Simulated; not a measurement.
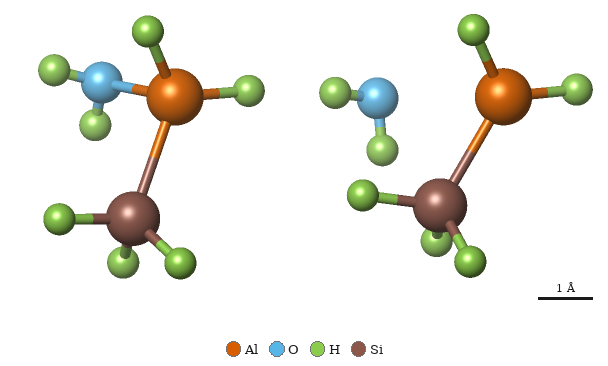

Two geometries of AlSiH$_{7}$O, drawn at one scale. One is the start of a relaxation, the other its converged end. A ball-and-stick model, seen at a tilt.

Theory: RKS PBE-D4/def2-SVP. Settings: no spin polarisation; force threshold 0.03 eV/Å; at most 50 steps.

Which of the two is the end point?

The left one is the relaxed one. The run was meant to prepare an end point of a later path (reaction) calculation, from a guessed geometry; whether the relaxed structure still is that end point isn't judged here. After 10 geometry steps the energy has fallen by 68.9 kJ/mol. The largest force component goes from 0.91 to 0.026 eV/Å. The atom that moves furthest after the best rigid fit is the O atom (0.66 Å). Largest moves by element: O 0.66 Å, H 0.61 Å, Al 0.56 Å, Si 0.29 Å. Near-neighbour distances that change, for instance: Al–O 3.154 → 2.063 Å, Al–Si 2.354 → 2.475 Å, H–Si 1.517 → 1.522 Å. New bonds form, among them: Al–O (3.15 → 2.06 Å). Bond angles that change, for instance: H–Al–Si 121.7° → 117.1°, H–O–H 102.8° → 105.9°. The run took 16 s on 2 threads of Intel(R) Xeon(R) Platinum 8259CL CPU @ 2.50GHz (Skylake/Cascade Lake), with other jobs on the host, peak memory 0.14 GiB.
